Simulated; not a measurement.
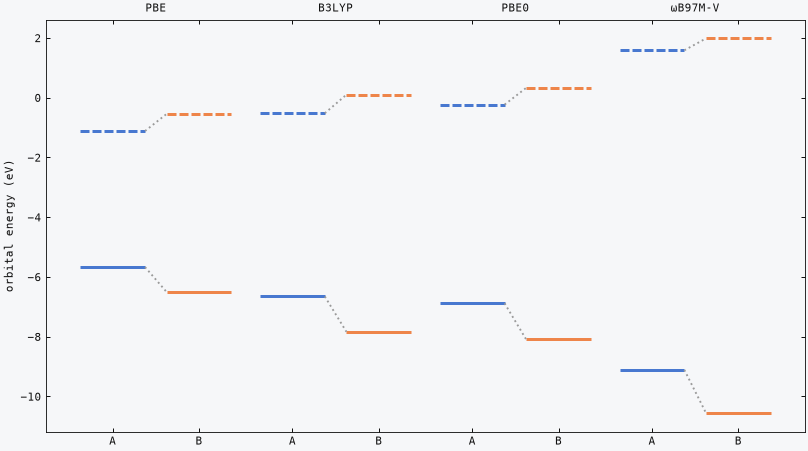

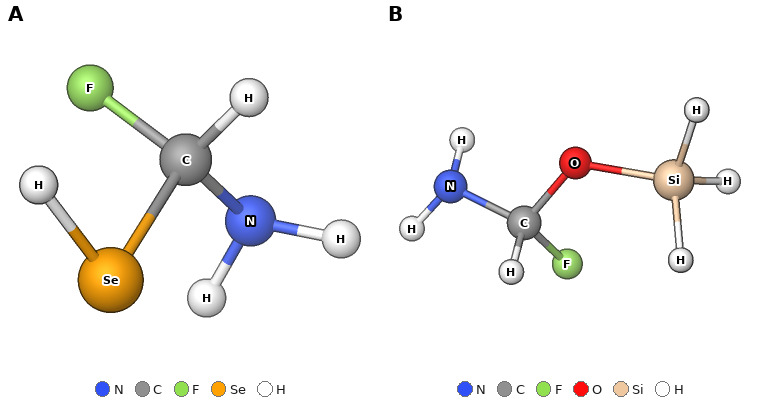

One change: A, CH₄FNSe (SMILES N[C@@H](F)[SeH]), becomes B, CH₆FNOSi (SMILES N[C@@H](F)O[SiH3]). SeH on C is replaced by SiH₃O (bound through O). HOMO (solid) and LUMO (dashed) computed in def2-TZVPP at PBE0-D4/def2-TZVP geometries, both minima by their frequencies, gas phase. Empty levels above zero depend strongly on the basis.

> What does the change do to HOMO and LUMO?

PBE: the HOMO falls by 0.83 eV, the LUMO rises by 0.57 eV, and the separation goes from 4.55 to 5.96 eV. B3LYP: the HOMO falls by 1.18 eV, the LUMO rises by 0.62 eV, and the separation goes from 6.13 to 7.93 eV. PBE0: the HOMO falls by 1.21 eV, the LUMO rises by 0.56 eV, and the separation goes from 6.65 to 8.42 eV. ωB97M-V: the HOMO falls by 1.44 eV, the LUMO rises by 0.40 eV, and the separation goes from 10.70 to 12.53 eV.

> Do the functionals agree on the effect?

They agree on the direction for both levels; the HOMO shift lies between −1.44 and −0.83 eV and the LUMO shift between 0.40 and 0.62 eV, while the separations themselves differ by up to 6.6 eV between functionals.

Known limits of this run: one conformer of each flexible molecule.
